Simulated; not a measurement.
# Molecular dynamics, with input and output: C$_{2}$H$_{7}$BO$_{2}$S (part 2 of 4)

C$_{2}$H$_{7}$BO$_{2}$S, SMILES BSC(O)OC; RKS BHLYP-D4/STO-3G. It belongs to a series of runs on one base structure; here: dynamics from the start.

Geometry of the input (Å):
```
B  0.5652  -2.2629  0.4854
S  -0.6833  -1.4011  -0.3329
C  0.2038  0.1762  -0.8255
O  0.4637  0.2265  -2.2303
O  -0.5938  1.3377  -0.5125
C  -0.6419  1.5302  0.9229
H  1.6230  -1.8084  0.6350
H  0.3215  -3.3184  0.9006
H  1.1867  0.1874  -0.3098
H  -0.4287  0.5123  -2.6057
H  -1.2518  2.4233  1.1043
H  0.3615  1.6899  1.3480
H  -1.1053  0.6726  1.4354
```

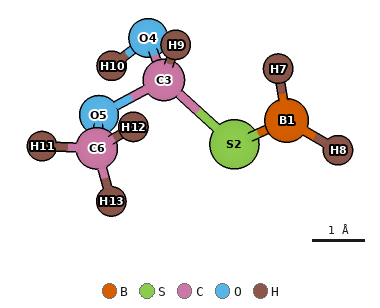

*The geometry at step 185 of the log (ball-and-stick view, seen at a tilt; atoms are numbered from 1 in the order of the input).*

The program's output, continued:
```
md step   119: t =    59.50 fs  T =   400.0 K  F+E_penalty+E_count = -17579.86032930 eV  E_kin = 0.672192 eV  (19 SCF iters, 3 dispersion substeps)
md step   120: t =    60.00 fs  T =   404.8 K  F+E_penalty+E_count = -17579.85305091 eV  E_kin = 0.680136 eV  (19 SCF iters, 3 dispersion substeps)
md step   121: t =    60.50 fs  T =   390.5 K  F+E_penalty+E_count = -17579.83779454 eV  E_kin = 0.656133 eV  (19 SCF iters, 3 dispersion substeps)
md step   122: t =    61.00 fs  T =   355.4 K  F+E_penalty+E_count = -17579.82942610 eV  E_kin = 0.597170 eV  (19 SCF iters, 3 dispersion substeps)
md step   123: t =    61.50 fs  T =   338.0 K  F+E_penalty+E_count = -17579.83985261 eV  E_kin = 0.567967 eV  (19 SCF iters, 3 dispersion substeps)
md step   124: t =    62.00 fs  T =   352.6 K  F+E_penalty+E_count = -17579.86319478 eV  E_kin = 0.592526 eV  (20 SCF iters, 3 dispersion substeps)
md step   125: t =    62.50 fs  T =   403.1 K  F+E_penalty+E_count = -17579.89135644 eV  E_kin = 0.677286 eV  (19 SCF iters, 3 dispersion substeps)
md step   126: t =    63.00 fs  T =   439.9 K  F+E_penalty+E_count = -17579.90971980 eV  E_kin = 0.739226 eV  (19 SCF iters, 3 dispersion substeps)
md step   127: t =    63.50 fs  T =   440.9 K  F+E_penalty+E_count = -17579.91089375 eV  E_kin = 0.740956 eV  (19 SCF iters, 3 dispersion substeps)
md step   128: t =    64.00 fs  T =   377.6 K  F+E_penalty+E_count = -17579.89399656 eV  E_kin = 0.634519 eV  (19 SCF iters, 3 dispersion substeps)
md step   129: t =    64.50 fs  T =   337.1 K  F+E_penalty+E_count = -17579.86625867 eV  E_kin = 0.566516 eV  (19 SCF iters, 3 dispersion substeps)
md step   130: t =    65.00 fs  T =   313.8 K  F+E_penalty+E_count = -17579.84017271 eV  E_kin = 0.527300 eV  (19 SCF iters, 3 dispersion substeps)
md step   131: t =    65.50 fs  T =   276.2 K  F+E_penalty+E_count = -17579.82800473 eV  E_kin = 0.464170 eV  (20 SCF iters, 3 dispersion substeps)
md step   132: t =    66.00 fs  T =   255.2 K  F+E_penalty+E_count = -17579.82892972 eV  E_kin = 0.428880 eV  (20 SCF iters, 3 dispersion substeps)
md step   133: t =    66.50 fs  T =   258.2 K  F+E_penalty+E_count = -17579.83268032 eV  E_kin = 0.433836 eV  (20 SCF iters, 3 dispersion substeps)
md step   134: t =    67.00 fs  T =   282.2 K  F+E_penalty+E_count = -17579.84190884 eV  E_kin = 0.474169 eV  (19 SCF iters, 3 dispersion substeps)
md step   135: t =    67.50 fs  T =   316.6 K  F+E_penalty+E_count = -17579.86033362 eV  E_kin = 0.532053 eV  (19 SCF iters, 3 dispersion substeps)
md step   136: t =    68.00 fs  T =   330.5 K  F+E_penalty+E_count = -17579.87244833 eV  E_kin = 0.555378 eV  (19 SCF iters, 3 dispersion substeps)
md step   137: t =    68.50 fs  T =   303.4 K  F+E_penalty+E_count = -17579.87088768 eV  E_kin = 0.509860 eV  (19 SCF iters, 3 dispersion substeps)
md step   138: t =    69.00 fs  T =   263.7 K  F+E_penalty+E_count = -17579.86279730 eV  E_kin = 0.443063 eV  (19 SCF iters, 3 dispersion substeps)
md step   139: t =    69.50 fs  T =   268.7 K  F+E_penalty+E_count = -17579.84929187 eV  E_kin = 0.451555 eV  (19 SCF iters, 3 dispersion substeps)
md step   140: t =    70.00 fs  T =   250.5 K  F+E_penalty+E_count = -17579.82615055 eV  E_kin = 0.420872 eV  (19 SCF iters, 3 dispersion substeps)
md step   141: t =    70.50 fs  T =   230.0 K  F+E_penalty+E_count = -17579.79466663 eV  E_kin = 0.386560 eV  (19 SCF iters, 3 dispersion substeps)
md step   142: t =    71.00 fs  T =   209.6 K  F+E_penalty+E_count = -17579.75874938 eV  E_kin = 0.352165 eV  (19 SCF iters, 3 dispersion substeps)
md step   143: t =    71.50 fs  T =   188.0 K  F+E_penalty+E_count = -17579.73126906 eV  E_kin = 0.315927 eV  (19 SCF iters, 3 dispersion substeps)
md step   144: t =    72.00 fs  T =   192.1 K  F+E_penalty+E_count = -17579.72066292 eV  E_kin = 0.322782 eV  (19 SCF iters, 3 dispersion substeps)
md step   145: t =    72.50 fs  T =   214.0 K  F+E_penalty+E_count = -17579.72845051 eV  E_kin = 0.359594 eV  (19 SCF iters, 3 dispersion substeps)
md step   146: t =    73.00 fs  T =   264.2 K  F+E_penalty+E_count = -17579.76006877 eV  E_kin = 0.443926 eV  (19 SCF iters, 3 dispersion substeps)
md step   147: t =    73.50 fs  T =   281.1 K  F+E_penalty+E_count = -17579.79811316 eV  E_kin = 0.472382 eV  (19 SCF iters, 3 dispersion substeps)
md step   148: t =    74.00 fs  T =   295.5 K  F+E_penalty+E_count = -17579.82675405 eV  E_kin = 0.496477 eV  (19 SCF iters, 3 dispersion substeps)
md step   149: t =    74.50 fs  T =   328.8 K  F+E_penalty+E_count = -17579.83937323 eV  E_kin = 0.552507 eV  (19 SCF iters, 3 dispersion substeps)
md step   150: t =    75.00 fs  T =   328.4 K  F+E_penalty+E_count = -17579.83104069 eV  E_kin = 0.551914 eV  (19 SCF iters, 3 dispersion substeps)
md step   151: t =    75.50 fs  T =   293.8 K  F+E_penalty+E_count = -17579.80708980 eV  E_kin = 0.493729 eV  (19 SCF iters, 3 dispersion substeps)
md step   152: t =    76.00 fs  T =   292.6 K  F+E_penalty+E_count = -17579.78502855 eV  E_kin = 0.491696 eV  (19 SCF iters, 3 dispersion substeps)
md step   153: t =    76.50 fs  T =   244.3 K  F+E_penalty+E_count = -17579.76812930 eV  E_kin = 0.410554 eV  (19 SCF iters, 3 dispersion substeps)
md step   154: t =    77.00 fs  T =   221.5 K  F+E_penalty+E_count = -17579.76402123 eV  E_kin = 0.372265 eV  (19 SCF iters, 3 dispersion substeps)
md step   155: t =    77.50 fs  T =   244.3 K  F+E_penalty+E_count = -17579.78195203 eV  E_kin = 0.410594 eV  (19 SCF iters, 3 dispersion substeps)
md step   156: t =    78.00 fs  T =   251.4 K  F+E_penalty+E_count = -17579.81024105 eV  E_kin = 0.422408 eV  (19 SCF iters, 3 dispersion substeps)
md step   157: t =    78.50 fs  T =   295.4 K  F+E_penalty+E_count = -17579.82928096 eV  E_kin = 0.496357 eV  (19 SCF iters, 3 dispersion substeps)
md step   158: t =    79.00 fs  T =   278.1 K  F+E_penalty+E_count = -17579.82014108 eV  E_kin = 0.467251 eV  (19 SCF iters, 3 dispersion substeps)
md step   159: t =    79.50 fs  T =   220.8 K  F+E_penalty+E_count = -17579.79538133 eV  E_kin = 0.370957 eV  (19 SCF iters, 3 dispersion substeps)
md step   160: t =    80.00 fs  T =   206.6 K  F+E_penalty+E_count = -17579.77128608 eV  E_kin = 0.347157 eV  (19 SCF iters, 3 dispersion substeps)
md step   161: t =    80.50 fs  T =   216.5 K  F+E_penalty+E_count = -17579.75556587 eV  E_kin = 0.363724 eV  (19 SCF iters, 3 dispersion substeps)
md step   162: t =    81.00 fs  T =   186.2 K  F+E_penalty+E_count = -17579.76428720 eV  E_kin = 0.312889 eV  (19 SCF iters, 3 dispersion substeps)
md step   163: t =    81.50 fs  T =   185.5 K  F+E_penalty+E_count = -17579.79836143 eV  E_kin = 0.311639 eV  (19 SCF iters, 3 dispersion substeps)
md step   164: t =    82.00 fs  T =   233.7 K  F+E_penalty+E_count = -17579.83860501 eV  E_kin = 0.392641 eV  (19 SCF iters, 3 dispersion substeps)
md step   165: t =    82.50 fs  T =   247.9 K  F+E_penalty+E_count = -17579.87168646 eV  E_kin = 0.416504 eV  (19 SCF iters, 3 dispersion substeps)
md step   166: t =    83.00 fs  T =   243.9 K  F+E_penalty+E_count = -17579.89411776 eV  E_kin = 0.409822 eV  (19 SCF iters, 3 dispersion substeps)
md step   167: t =    83.50 fs  T =   279.9 K  F+E_penalty+E_count = -17579.91022977 eV  E_kin = 0.470379 eV  (19 SCF iters, 3 dispersion substeps)
md step   168: t =    84.00 fs  T =   291.7 K  F+E_penalty+E_count = -17579.91538302 eV  E_kin = 0.490166 eV  (19 SCF iters, 3 dispersion substeps)
md step   169: t =    84.50 fs  T =   299.5 K  F+E_penalty+E_count = -17579.91812223 eV  E_kin = 0.503337 eV  (19 SCF iters, 3 dispersion substeps)
md step   170: t =    85.00 fs  T =   307.8 K  F+E_penalty+E_count = -17579.91600094 eV  E_kin = 0.517196 eV  (19 SCF iters, 3 dispersion substeps)
md step   171: t =    85.50 fs  T =   288.9 K  F+E_penalty+E_count = -17579.90795428 eV  E_kin = 0.485510 eV  (19 SCF iters, 3 dispersion substeps)
md step   172: t =    86.00 fs  T =   309.7 K  F+E_penalty+E_count = -17579.90358412 eV  E_kin = 0.520354 eV  (19 SCF iters, 3 dispersion substeps)
md step   173: t =    86.50 fs  T =   307.7 K  F+E_penalty+E_count = -17579.90364690 eV  E_kin = 0.517036 eV  (19 SCF iters, 3 dispersion substeps)
md step   174: t =    87.00 fs  T =   301.3 K  F+E_penalty+E_count = -17579.90271024 eV  E_kin = 0.506251 eV  (19 SCF iters, 3 dispersion substeps)
md step   175: t =    87.50 fs  T =   275.9 K  F+E_penalty+E_count = -17579.88654211 eV  E_kin = 0.463633 eV  (19 SCF iters, 3 dispersion substeps)
md step   176: t =    88.00 fs  T =   260.1 K  F+E_penalty+E_count = -17579.85512828 eV  E_kin = 0.437075 eV  (19 SCF iters, 3 dispersion substeps)
md step   177: t =    88.50 fs  T =   237.4 K  F+E_penalty+E_count = -17579.82717180 eV  E_kin = 0.398858 eV  (19 SCF iters, 3 dispersion substeps)
md step   178: t =    89.00 fs  T =   244.5 K  F+E_penalty+E_count = -17579.81225671 eV  E_kin = 0.410825 eV  (19 SCF iters, 3 dispersion substeps)
md step   179: t =    89.50 fs  T =   276.8 K  F+E_penalty+E_count = -17579.80815359 eV  E_kin = 0.465111 eV  (19 SCF iters, 3 dispersion substeps)
md step   180: t =    90.00 fs  T =   289.7 K  F+E_penalty+E_count = -17579.80978231 eV  E_kin = 0.486861 eV  (19 SCF iters, 3 dispersion substeps)
md step   181: t =    90.50 fs  T =   304.1 K  F+E_penalty+E_count = -17579.82466730 eV  E_kin = 0.510921 eV  (19 SCF iters, 3 dispersion substeps)
md step   182: t =    91.00 fs  T =   327.0 K  F+E_penalty+E_count = -17579.85284425 eV  E_kin = 0.549489 eV  (19 SCF iters, 3 dispersion substeps)
md step   183: t =    91.50 fs  T =   357.3 K  F+E_penalty+E_count = -17579.89455196 eV  E_kin = 0.600335 eV  (19 SCF iters, 3 dispersion substeps)
md step   184: t =    92.00 fs  T =   384.1 K  F+E_penalty+E_count = -17579.94162019 eV  E_kin = 0.645500 eV  (19 SCF iters, 3 dispersion substeps)
md step   185: t =    92.50 fs  T =   454.5 K  F+E_penalty+E_count = -17579.98134795 eV  E_kin = 0.763684 eV  (19 SCF iters, 3 dispersion substeps)
md step   186: t =    93.00 fs  T =   476.8 K  F+E_penalty+E_count = -17579.99944699 eV  E_kin = 0.801230 eV  (19 SCF iters, 3 dispersion substeps)
md step   187: t =    93.50 fs  T =   401.4 K  F+E_penalty+E_count = -17579.99213001 eV  E_kin = 0.674436 eV  (19 SCF iters, 3 dispersion substeps)
md step   188: t =    94.00 fs  T =   426.1 K  F+E_penalty+E_count = -17579.96267755 eV  E_kin = 0.715999 eV  (19 SCF iters, 3 dispersion substeps)
md step   189: t =    94.50 fs  T =   356.9 K  F+E_penalty+E_count = -17579.91886641 eV  E_kin = 0.599732 eV  (19 SCF iters, 3 dispersion substeps)
md step   190: t =    95.00 fs  T =   341.0 K  F+E_penalty+E_count = -17579.87839068 eV  E_kin = 0.572936 eV  (19 SCF iters, 3 dispersion substeps)
md step   191: t =    95.50 fs  T =   350.0 K  F+E_penalty+E_count = -17579.85293417 eV  E_kin = 0.588116 eV  (19 SCF iters, 3 dispersion substeps)
md step   192: t =    96.00 fs  T =   344.3 K  F+E_penalty+E_count = -17579.84416424 eV  E_kin = 0.578578 eV  (19 SCF iters, 3 dispersion substeps)
md step   193: t =    96.50 fs  T =   306.7 K  F+E_penalty+E_count = -17579.84214963 eV  E_kin = 0.515413 eV  (19 SCF iters, 3 dispersion substeps)
md step   194: t =    97.00 fs  T =   298.4 K  F+E_penalty+E_count = -17579.83994002 eV  E_kin = 0.501439 eV  (19 SCF iters, 3 dispersion substeps)
md step   195: t =    97.50 fs  T =   244.5 K  F+E_penalty+E_count = -17579.83890870 eV  E_kin = 0.410824 eV  (19 SCF iters, 3 dispersion substeps)
md step   196: t =    98.00 fs  T =   271.6 K  F+E_penalty+E_count = -17579.84136354 eV  E_kin = 0.456349 eV  (19 SCF iters, 3 dispersion substeps)
md step   197: t =    98.50 fs  T =   255.2 K  F+E_penalty+E_count = -17579.84229718 eV  E_kin = 0.428902 eV  (19 SCF iters, 3 dispersion substeps)
md step   198: t =    99.00 fs  T =   273.3 K  F+E_penalty+E_count = -17579.84121000 eV  E_kin = 0.459212 eV  (19 SCF iters, 3 dispersion substeps)
md step   199: t =    99.50 fs  T =   294.5 K  F+E_penalty+E_count = -17579.83404948 eV  E_kin = 0.494881 eV  (19 SCF iters, 3 dispersion substeps)
md step   200: t =   100.00 fs  T =   316.0 K  F+E_penalty+E_count = -17579.82714774 eV  E_kin = 0.530988 eV  (19 SCF iters, 3 dispersion substeps)
md step   201: t =   100.50 fs  T =   357.7 K  F+E_penalty+E_count = -17579.81734833 eV  E_kin = 0.601131 eV  (19 SCF iters, 3 dispersion substeps)
md step   202: t =   101.00 fs  T =   384.4 K  F+E_penalty+E_count = -17579.79877420 eV  E_kin = 0.645923 eV  (19 SCF iters, 3 dispersion substeps)
md step   203: t =   101.50 fs  T =   403.6 K  F+E_penalty+E_count = -17579.76895588 eV  E_kin = 0.678193 eV  (19 SCF iters, 3 dispersion substeps)
md step   204: t =   102.00 fs  T =   392.1 K  F+E_penalty+E_count = -17579.73097960 eV  E_kin = 0.658813 eV  (19 SCF iters, 3 dispersion substeps)
md step   205: t =   102.50 fs  T =   374.9 K  F+E_penalty+E_count = -17579.69329868 eV  E_kin = 0.629929 eV  (19 SCF iters, 3 dispersion substeps)
md step   206: t =   103.00 fs  T =   357.1 K  F+E_penalty+E_count = -17579.66718960 eV  E_kin = 0.600063 eV  (19 SCF iters, 3 dispersion substeps)
md step   207: t =   103.50 fs  T =   365.1 K  F+E_penalty+E_count = -17579.65428631 eV  E_kin = 0.613588 eV  (19 SCF iters, 3 dispersion substeps)
md step   208: t =   104.00 fs  T =   366.3 K  F+E_penalty+E_count = -17579.63805251 eV  E_kin = 0.615599 eV  (19 SCF iters, 3 dispersion substeps)
md step   209: t =   104.50 fs  T =   350.5 K  F+E_penalty+E_count = -17579.62040360 eV  E_kin = 0.588937 eV  (19 SCF iters, 3 dispersion substeps)
md step   210: t =   105.00 fs  T =   352.7 K  F+E_penalty+E_count = -17579.60434783 eV  E_kin = 0.592666 eV  (19 SCF iters, 3 dispersion substeps)
md step   211: t =   105.50 fs  T =   306.3 K  F+E_penalty+E_count = -17579.58787582 eV  E_kin = 0.514773 eV  (19 SCF iters, 3 dispersion substeps)
md step   212: t =   106.00 fs  T =   322.6 K  F+E_penalty+E_count = -17579.58004545 eV  E_kin = 0.542141 eV  (19 SCF iters, 3 dispersion substeps)
md step   213: t =   106.50 fs  T =   375.4 K  F+E_penalty+E_count = -17579.58588572 eV  E_kin = 0.630829 eV  (19 SCF iters, 3 dispersion substeps)
md step   214: t =   107.00 fs  T =   350.8 K  F+E_penalty+E_count = -17579.61166346 eV  E_kin = 0.589546 eV  (19 SCF iters, 3 dispersion substeps)
md step   215: t =   107.50 fs  T =   435.0 K  F+E_penalty+E_count = -17579.66992508 eV  E_kin = 0.730969 eV  (19 SCF iters, 3 dispersion substeps)
md step   216: t =   108.00 fs  T =   451.1 K  F+E_penalty+E_count = -17579.75170674 eV  E_kin = 0.758084 eV  (19 SCF iters, 3 dispersion substeps)
md step   217: t =   108.50 fs  T =   546.8 K  F+E_penalty+E_count = -17579.83459373 eV  E_kin = 0.918892 eV  (19 SCF iters, 3 dispersion substeps)
md step   218: t =   109.00 fs  T =   597.4 K  F+E_penalty+E_count = -17579.89681004 eV  E_kin = 1.003895 eV  (19 SCF iters, 3 dispersion substeps)
md step   219: t =   109.50 fs  T =   597.4 K  F+E_penalty+E_count = -17579.92163391 eV  E_kin = 1.003928 eV  (19 SCF iters, 3 dispersion substeps)
md step   220: t =   110.00 fs  T =   572.3 K  F+E_penalty+E_count = -17579.91969845 eV  E_kin = 0.961750 eV  (19 SCF iters, 3 dispersion substeps)
md step   221: t =   110.50 fs  T =   611.2 K  F+E_penalty+E_count = -17579.90915693 eV  E_kin = 1.027037 eV  (19 SCF iters, 3 dispersion substeps)
md step   222: t =   111.00 fs  T =   585.6 K  F+E_penalty+E_count = -17579.90561465 eV  E_kin = 0.984071 eV  (19 SCF iters, 3 dispersion substeps)
md step   223: t =   111.50 fs  T =   568.3 K  F+E_penalty+E_count = -17579.91110543 eV  E_kin = 0.955013 eV  (19 SCF iters, 3 dispersion substeps)
md step   224: t =   112.00 fs  T =   557.8 K  F+E_penalty+E_count = -17579.92114285 eV  E_kin = 0.937250 eV  (19 SCF iters, 3 dispersion substeps)
md step   225: t =   112.50 fs  T =   537.8 K  F+E_penalty+E_count = -17579.92480162 eV  E_kin = 0.903719 eV  (19 SCF iters, 3 dispersion substeps)
md step   226: t =   113.00 fs  T =   547.4 K  F+E_penalty+E_count = -17579.91539396 eV  E_kin = 0.919836 eV  (19 SCF iters, 3 dispersion substeps)
md step   227: t =   113.50 fs  T =   506.7 K  F+E_penalty+E_count = -17579.88991966 eV  E_kin = 0.851398 eV  (19 SCF iters, 3 dispersion substeps)
md step   228: t =   114.00 fs  T =   463.5 K  F+E_penalty+E_count = -17579.85312656 eV  E_kin = 0.778810 eV  (19 SCF iters, 3 dispersion substeps)
md step   229: t =   114.50 fs  T =   423.5 K  F+E_penalty+E_count = -17579.81668088 eV  E_kin = 0.711583 eV  (19 SCF iters, 3 dispersion substeps)
md step   230: t =   115.00 fs  T =   350.3 K  F+E_penalty+E_count = -17579.78445217 eV  E_kin = 0.588596 eV  (19 SCF iters, 3 dispersion substeps)
md step   231: t =   115.50 fs  T =   367.1 K  F+E_penalty+E_count = -17579.75289815 eV  E_kin = 0.616851 eV  (19 SCF iters, 3 dispersion substeps)
md step   232: t =   116.00 fs  T =   293.7 K  F+E_penalty+E_count = -17579.73090500 eV  E_kin = 0.493547 eV  (19 SCF iters, 3 dispersion substeps)
md step   233: t =   116.50 fs  T =   296.0 K  F+E_penalty+E_count = -17579.73308509 eV  E_kin = 0.497472 eV  (19 SCF iters, 3 dispersion substeps)
md step   234: t =   117.00 fs  T =   332.3 K  F+E_penalty+E_count = -17579.76192901 eV  E_kin = 0.558459 eV  (19 SCF iters, 3 dispersion substeps)
md step   235: t =   117.50 fs  T =   315.5 K  F+E_penalty+E_count = -17579.80598474 eV  E_kin = 0.530088 eV  (19 SCF iters, 3 dispersion substeps)
md step   236: t =   118.00 fs  T =   338.3 K  F+E_penalty+E_count = -17579.84923113 eV  E_kin = 0.568551 eV  (19 SCF iters, 3 dispersion substeps)
md step   237: t =   118.50 fs  T =   373.1 K  F+E_penalty+E_count = -17579.87806357 eV  E_kin = 0.626879 eV  (19 SCF iters, 3 dispersion substeps)
md step   238: t =   119.00 fs  T =   369.6 K  F+E_penalty+E_count = -17579.88247910 eV  E_kin = 0.621142 eV  (19 SCF iters, 3 dispersion substeps)
md step   239: t =   119.50 fs  T =   322.0 K  F+E_penalty+E_count = -17579.87077570 eV  E_kin = 0.541069 eV  (19 SCF iters, 3 dispersion substeps)
md step   240: t =   120.00 fs  T =   347.0 K  F+E_penalty+E_count = -17579.86019047 eV  E_kin = 0.583159 eV  (19 SCF iters, 3 dispersion substeps)
md step   241: t =   120.50 fs  T =   365.6 K  F+E_penalty+E_count = -17579.85407182 eV  E_kin = 0.614290 eV  (19 SCF iters, 3 dispersion substeps)
md step   242: t =   121.00 fs  T =   356.7 K  F+E_penalty+E_count = -17579.85313876 eV  E_kin = 0.599438 eV  (19 SCF iters, 3 dispersion substeps)
md step   243: t =   121.50 fs  T =   377.2 K  F+E_penalty+E_count = -17579.85791549 eV  E_kin = 0.633811 eV  (19 SCF iters, 3 dispersion substeps)
md step   244: t =   122.00 fs  T =   349.5 K  F+E_penalty+E_count = -17579.87161467 eV  E_kin = 0.587371 eV  (19 SCF iters, 3 dispersion substeps)
md step   245: t =   122.50 fs  T =   371.8 K  F+E_penalty+E_count = -17579.89349220 eV  E_kin = 0.624787 eV  (19 SCF iters, 3 dispersion substeps)
md step   246: t =   123.00 fs  T =   374.0 K  F+E_penalty+E_count = -17579.91500125 eV  E_kin = 0.628505 eV  (19 SCF iters, 3 dispersion substeps)
md step   247: t =   123.50 fs  T =   405.8 K  F+E_penalty+E_count = -17579.93023255 eV  E_kin = 0.681823 eV  (19 SCF iters, 3 dispersion substeps)
md step   248: t =   124.00 fs  T =   409.3 K  F+E_penalty+E_count = -17579.93053486 eV  E_kin = 0.687722 eV  (19 SCF iters, 3 dispersion substeps)
md step   249: t =   124.50 fs  T =   383.5 K  F+E_penalty+E_count = -17579.91110905 eV  E_kin = 0.644368 eV  (19 SCF iters, 3 dispersion substeps)
these checks for a lower state are left out or cut short: stability, starts, cluster_reference, orbital_swaps, neighbouring_geometries, increment
612 factors; integrals over basis functions are off by at most 3.1e-5 eV
mean field evaluation 1760: about -17579.5418 eV, gradient 2.3e-1 eV
mean field -17579.54210499 eV, -646.0362565168 hartree, gradient 3.2e-6 eV, S^2 0.000000; 0 other end points of the search recorded, 0 dependent functions left out
the calculation of the forces begins
reference -17579.54224380 eV, -646.0362616179 hartree; 28, 28 occupied and 13, 13 virtual orbitals, 612 factors
md step   250: t =   125.00 fs  T =   355.1 K  F+E_penalty+E_count = -17579.87959455 eV  E_kin = 0.596700 eV  (19 SCF iters, 3 dispersion substeps)
```

The BHLYP-D4/STO-3G dynamics run behind this (13 atoms in its input) took 9.4 min of wall time on one thread of Arm Neoverse V1, with a peak memory of 0.095 GiB. Command: `dft run input.yaml --threads 1 --pin off --max-ram 2048MiB --backend cpu --events-out ev --progress --plain --runs-dir out`. The host was shared, and the program was a development build.
